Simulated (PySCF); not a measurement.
**C$_{7}$H$_{14}$O$_{2}$Si (SMILES CC(=O)O[SiH2]C1CCCC1): density, localisation and related maps**

The calculation's input:

```
{"job": {"kind": "uv", "xc": "CAM-B3LYP", "basis": "def2-SVPD", "ip": true}, "charge": 0, "multiplicity": 1}
C      3.505442    -0.643802     1.043567
C      2.642149     0.560786     1.266406
O      3.032876     1.639792     1.636002
O      1.350109     0.326155     1.010781
Si     0.229826     1.615042     1.242491
C     -1.428287     0.854555     0.835689
C     -1.816696    -0.345885     1.707054
C     -3.320830    -0.523561     1.452546
C     -3.849719     0.874940     1.059597
C     -2.620123     1.801263     1.035233
H      4.550371    -0.403249     1.267716
H      3.406965    -0.980481     0.001137
H      3.158428    -1.468974     1.682630
H      0.575618     2.735744     0.324589
H      0.267399     2.051799     2.667280
H     -1.401158     0.532375    -0.222765
H     -1.639230    -0.102557     2.770031
H     -1.226759    -1.247000     1.483409
H     -3.839451    -0.941524     2.328384
H     -3.477839    -1.235922     0.627635
H     -4.320055     0.842631     0.064864
H     -4.618978     1.243414     1.754954
H     -2.522815     2.320254     2.005670
H     -2.687103     2.582523     0.262875
```

Launched as:

```sh
OMP_NUM_THREADS=1 python probes_run.py task.json out
```

Geometry: PBE0-D3(BJ)/def2-SVP.

Level of theory: CAM-B3LYP/def2-SVPD, SCF density, gas phase (PySCF 2.14.0).

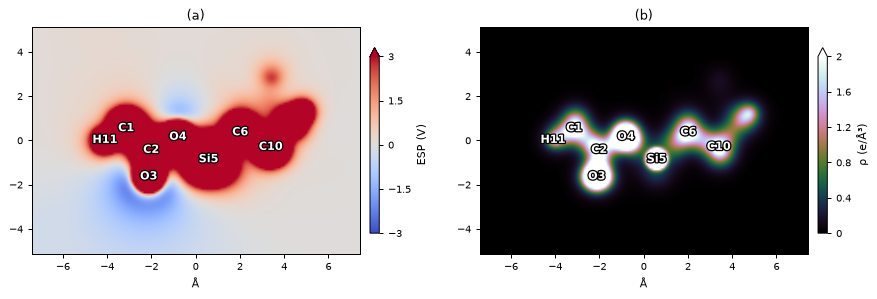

Figure 1. (a) electrostatic potential; (b) electron density on the plane of atoms C1, C2 and O3.

### What does the map show?

- The section cuts through C, O, Si and H sites.
- C–O (1.21 Å): ρ at the midpoint is about 3.4 e/Å³.
- C–C (1.50 Å): ρ is about 1.8 e/Å³ halfway.
- Si–O (1.72 Å): ρ at the midpoint is about 0.96 e/Å³.
- C–Si (1.87 Å): ρ at the midpoint is about 1 e/Å³.
- C–H (1.10 Å): ρ is about 2 e/Å³ halfway.
- In this plane, outside the dense part of the molecule, the potential is most negative (−2.1 V) near O3.

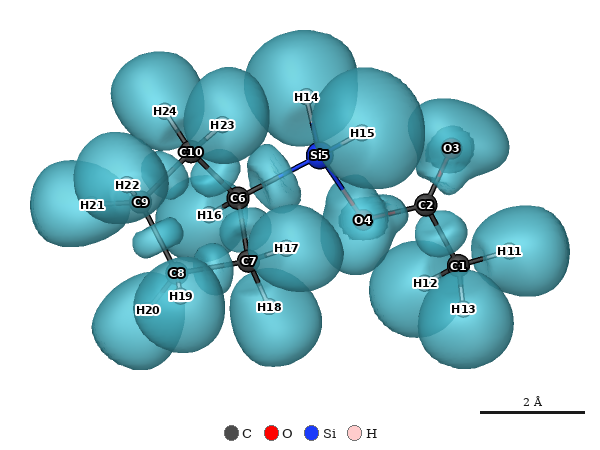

Figure 2. Isosurface of the ELF at 0.75 (cyan), seen at a tilt. Core shells and regions of very low density are left out.

### Describe the localisation domains.

The surface consists of six regions between bonded C–C atoms (shared pairs), one region between bonded C–Si atoms (shared pairs), 14 regions around hydrogen nuclei and two regions on O in which the atom's valence shell and bonds are merged. Profiles from the grid: C–O (1.21 Å): the ELF peaks at about 0.85 between the atoms (a short, multiple covalent bond). C–C (1.50 Å): the ELF peaks at about 1 between the atoms, as expected for localised, covalent bonding.

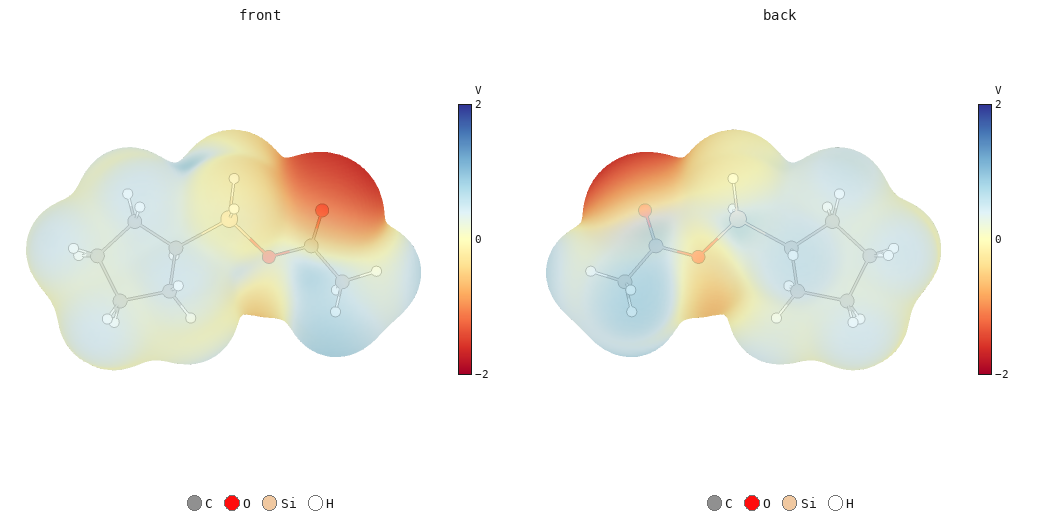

Figure 3. The molecular electrostatic potential painted on the density surface at 0.001 e/bohr³, seen from the front and from behind; red is negative and blue positive.

### Where is the surface potential most negative and most positive?

The most negative region (about −1.6 V) lies over O3, the most positive (about +0.7 V) over Si5, H12 and H13. O3 is a likely acceptor of a hydrogen bond.

Cost: the TDDFT CAM-B3LYP/def2-SVPD run behind this (24 atoms in its input) needed 18 min on one thread of Arm Neoverse V1, with a peak memory of 1.8 GiB. The host was shared, so the time is rough.
